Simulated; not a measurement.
# AlNH$_{5}$F$_{3}$: geometry relaxation (part 2 of 2)

The same run, continued: AlNH$_{5}$F$_{3}$; RKS r2SCAN-D4/def2-SVP. The input holds or restrains some coordinates. It belongs to a series of runs on one base structure; here: pulled along the bonds that form and break, towards end B.

Geometry of the input (Å):
```
Al -0.6410  -0.7944  0.8515
H  1.3570  -0.9152  0.8576
F  -1.2550  -2.2390  0.3751
F  -1.0262  -0.0030  2.2367
H  0.6844  0.8496  -0.8310
N  -0.6421  0.6871  -0.8239
H  1.6857  -0.2115  0.2558
F  1.8451  0.6716  -0.5529
H  -0.9385  0.3716  -1.7365
H  -1.0695  1.5832  -0.6323
```

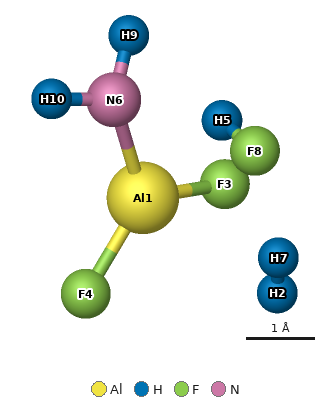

Figure 1. The geometry at step 8 of the log (ball-and-stick view, seen at a tilt; atoms are numbered from 1 in the order of the input).

### Trajectory as extended XYZ, continued
```
10
Properties=species:S:1:pos:R:3:forces:R:3 step=3 energy=-16308.04948
Al   -0.9455   -0.6670    0.7296   -0.1880   1.7251  -1.8729
H     1.6380   -0.9580    0.8843   -0.4134  -4.8016   3.9368
F    -1.2541   -2.2562    0.3773    0.2337   0.1220   0.1846
F    -1.0258   -0.0041    2.2494    0.1135  -0.2593  -0.2223
H     1.0379    0.9108   -0.8537   -6.0981  -0.1406  -0.4718
N    -0.9549    0.5625   -0.7204    0.5686  -0.4982   0.7304
H     1.6549   -0.4560    0.4755    0.0958   4.3813  -3.5786
F     1.8931    0.9212   -0.7789    5.8878   0.4318   0.2006
H    -0.9562    0.3631   -1.7362   -0.1674  -0.2379   0.8392
H    -1.0877    1.5837   -0.6269   -0.0324  -0.7225   0.2540
10
Properties=species:S:1:pos:R:3:forces:R:3 step=4 energy=-16308.42611
Al   -1.0815   -0.6276    0.6943    0.2819   0.7708  -1.0055
H     1.6945   -1.0820    0.9966   -0.0153  -3.2521   2.6798
F    -1.2048   -2.2642    0.3876    0.0272   0.5536   0.1668
F    -1.0062   -0.0150    2.2446   -0.1212  -0.2508  -0.4953
H     1.1314    1.0389   -0.9744   -1.8568  -0.1343  -0.0853
N    -1.0974    0.5554   -0.7181    0.6447  -0.3290   0.7510
H     1.6667   -0.5633    0.5691   -0.1343   3.1612  -2.6158
F     2.0294    1.0340   -0.8610    1.5734   0.0954   0.1089
H    -1.0145    0.3485   -1.7153   -0.2360  -0.2774   0.2773
H    -1.1177    1.5754   -0.6233   -0.1637  -0.3375   0.2181
10
Properties=species:S:1:pos:R:3:forces:R:3 step=5 energy=-16308.53868
Al   -1.1057   -0.6040    0.6615    0.3580   1.4971  -1.5980
H     1.6513   -1.0383    1.0141   -0.6322  -1.6497   1.4691
F    -1.2157   -2.2083    0.3928   -0.0304  -0.7425  -0.2701
F    -1.1425   -0.0954    2.2117   -0.0226   0.3469   0.6441
H     1.2519    0.9847   -0.9643   -1.4896  -0.1048  -0.0224
N    -1.0121    0.6139   -0.7362    0.5075  -1.4953   1.6853
H     1.8269   -0.5247    0.5588    0.4867   1.5791  -1.4104
F     2.1641    1.0286   -0.9399    1.0890   0.0787   0.0173
H    -1.1866    0.2555   -1.6776   -0.1465   0.6957   0.1388
H    -1.2317    1.5879   -0.5205   -0.1198  -0.2052  -0.6538
10
Properties=species:S:1:pos:R:3:forces:R:3 step=6 energy=-16308.57992
Al   -1.0195   -0.5661    0.6900    0.0221   0.9412  -1.7157
H     1.7229   -1.0355    1.1328   -0.2718  -1.7146   1.8027
F    -1.1038   -2.1550    0.2358    0.0592  -0.0069   0.1368
F    -1.0922   -0.1225    2.2763    0.0466   0.0885   0.0248
H     1.2402    0.9125   -1.0140   -1.5516  -0.0242  -0.1178
N    -1.0325    0.6400   -0.7354    0.5308  -0.9841   1.5680
H     1.7422   -0.5504    0.6230    0.0921   1.6813  -1.7577
F     2.1478    0.9418   -0.9181    1.1182   0.0478   0.1011
H    -1.2905    0.3276   -1.6643   -0.0474  -0.1818  -0.1317
H    -1.3147    1.6077   -0.6262    0.0018   0.1526   0.0894
10
Properties=species:S:1:pos:R:3:forces:R:3 step=7 energy=-16308.60195
Al   -1.0220   -0.6129    0.6276    0.2049   1.0809  -1.2929
H     1.7025   -0.9942    1.2127   -0.3240  -1.6502   1.8751
F    -0.9986   -2.2231    0.2597   -0.0367  -0.0055   0.0058
F    -1.1424   -0.1099    2.1967    0.0332   0.0141   0.0020
H     1.2361    0.9339   -1.1090   -1.4563  -0.0191  -0.1510
N    -1.0231    0.6359   -0.7518    0.4446  -1.1019   1.3039
H     1.7395   -0.5300    0.6853    0.1432   1.6247  -1.8474
F     2.1326    0.8643   -0.9459    1.0573  -0.0220   0.1510
H    -1.4375    0.4256   -1.6553    0.0432  -0.0495  -0.0575
H    -1.1872    1.6105   -0.5200   -0.1095   0.1284   0.0108
10
Properties=species:S:1:pos:R:3:forces:R:3 step=8 energy=-16308.63027 accepted=F
Al   -1.0327   -0.5701    0.6410    0.1728   1.2029  -1.3556
H     1.6826   -1.0038    1.2203   -0.4462  -0.8005   1.0090
F    -0.9913   -2.1643    0.2270   -0.0054  -0.1633  -0.0240
F    -1.1520   -0.1234    2.2240    0.0181   0.0705   0.0612
H     1.2471    0.8055   -1.1179   -0.4915   0.1005   0.0672
N    -1.0319    0.6866   -0.7387   -0.0230  -0.9940   0.7849
H     1.8766   -0.5799    0.6599    0.2721   0.7900  -0.9714
F     2.1487    0.9162   -0.9141    0.0763  -0.0364  -0.0312
H    -1.3892    0.3921   -1.6634    0.2312   0.2104   0.5938
H    -1.3580    1.6409   -0.5380    0.1957  -0.3803  -0.1339
10
Properties=species:S:1:pos:R:3:forces:R:3 step=9 energy=-16308.61625
Al   -1.0145   -0.5979    0.6319    0.1758   1.1007  -1.2635
H     1.7113   -1.0188    1.2051   -0.3035  -1.7094   1.8184
F    -1.0056   -2.2060    0.2473   -0.0159   0.0384   0.0131
F    -1.1062   -0.1063    2.2069    0.0134   0.0046  -0.0229
H     1.2299    0.8571   -1.1460   -0.7090   0.0004   0.0304
N    -1.0340    0.6584   -0.7408    0.4200  -1.0743   1.2580
H     1.7415   -0.5389    0.6914    0.1287   1.6850  -1.7961
F     2.1217    0.9080   -0.8991    0.3019   0.0280   0.0152
H    -1.3790    0.4166   -1.6655   -0.0190  -0.0363  -0.0361
H    -1.2652    1.6279   -0.5311    0.0077  -0.0370  -0.0164
10
Properties=species:S:1:pos:R:3:forces:R:3 step=10 energy=-16308.61654
Al   -0.9981   -0.5879    0.6230    0.1196   1.1666  -1.2678
H     1.7130   -1.0561    1.2127   -0.3852  -1.6740   1.8058
F    -1.0160   -2.1987    0.2561    0.0028   0.0041  -0.0055
F    -1.0565   -0.0772    2.1931    0.0107   0.0034  -0.0027
H     1.2160    0.9395   -1.0911   -1.3889   0.0327  -0.1392
N    -1.0488    0.6648   -0.7544    0.4543  -1.1451   1.2252
H     1.7713   -0.5800    0.6973    0.2084   1.6521  -1.7896
F     2.1073    0.8755   -0.8938    0.9861  -0.0370   0.1623
H    -1.3664    0.3947   -1.6827    0.0031   0.0074   0.0172
H    -1.3219    1.6255   -0.5600   -0.0108  -0.0103  -0.0057
10
Properties=species:S:1:pos:R:3:forces:R:3 step=11 energy=-16308.62022 accepted=F
Al   -0.9743   -0.5656    0.6102    0.1183   1.1680  -1.2608
H     1.7153   -1.0997    1.2430   -0.3996  -1.5115   1.8171
F    -0.9662   -2.1793    0.2552   -0.0196   0.0201  -0.0032
F    -0.9963   -0.0372    2.1766   -0.0160  -0.0108  -0.0294
H     1.1944    1.0558   -1.0049   -0.0614  -0.2268   0.0498
N    -1.0755    0.6826   -0.7711    0.4726  -1.0783   1.2514
H     1.7814   -0.6505    0.7027    0.2369   1.5075  -1.8030
F     2.0893    0.7860   -0.9103   -0.3564   0.1704  -0.0666
H    -1.3503    0.3820   -1.7046    0.0266   0.0246   0.0386
H    -1.4179    1.6259   -0.5968   -0.0014  -0.0631   0.0061
10
Properties=species:S:1:pos:R:3:forces:R:3 step=12 energy=-16308.61875
Al   -0.9888   -0.5728    0.6162    0.1093   1.1735  -1.2548
H     1.7125   -1.0873    1.2165   -0.4393  -1.6404   1.7821
F    -0.9995   -2.1851    0.2569   -0.0038  -0.0011  -0.0079
F    -1.0163   -0.0530    2.1845   -0.0071  -0.0004  -0.0139
H     1.2047    0.9731   -1.0443   -1.3396   0.0771  -0.1238
N    -1.0666    0.6746   -0.7654    0.4667  -1.1236   1.2459
H     1.7909   -0.6139    0.7006    0.2701   1.6226  -1.7671
F     2.0989    0.8541   -0.8850    0.9305  -0.0858   0.1239
H    -1.3590    0.3832   -1.6961    0.0046   0.0286   0.0286
H    -1.3770    1.6273   -0.5840    0.0086  -0.0506  -0.0129
```

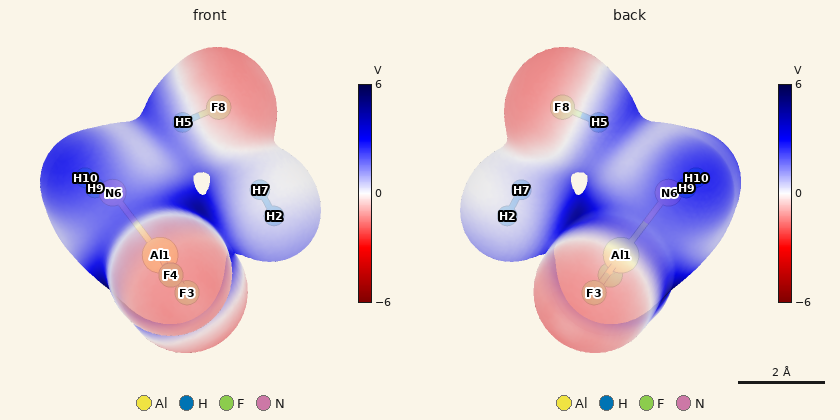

Figure 2. The molecular electrostatic potential painted on the density surface at 0.004 e/bohr³, seen face on and from behind; the colour scale runs from red (negative) to blue (positive).

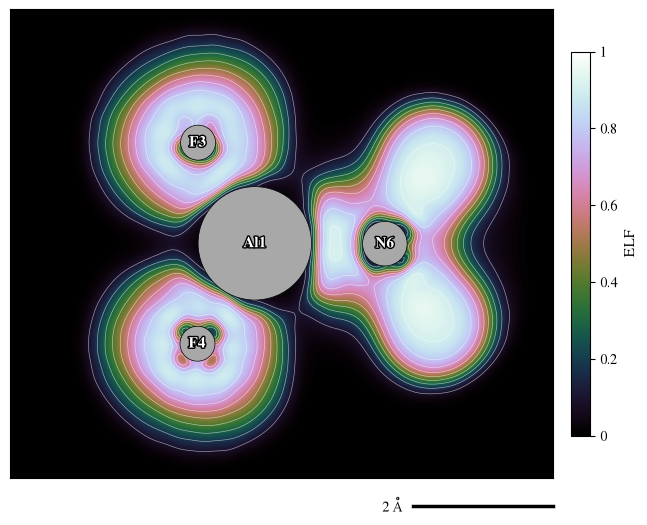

Figure 3. Electron localisation function on the plane of atoms F3, Al1 and F4. Grey discs, where drawn, cover atomic cores. The section cuts through Al, F and N sites. Al–F (1.65 Å): the ELF peaks at about 0.90 in the valence shell of F, 0.5 Å from its nucleus, and is about 0.20 at the midpoint.

### Summary

| quantity | value |
| --- | --- |
| outcome | converged under the restraints of the input |
| total energy | −16308.6188 eV |
| mean-field energy | −16308.5811 eV |
| largest force (length of the vector) at the end, held atoms and coordinates included | 2.462 eV/Å |
| wall time | 16 s (CPU time 31 s) |
| peak memory | 0.17 GiB |

Hardware used: 2 threads of Intel Xeon 6975P-C (Granite Rapids). The host was shared with other jobs. The program was a development build.
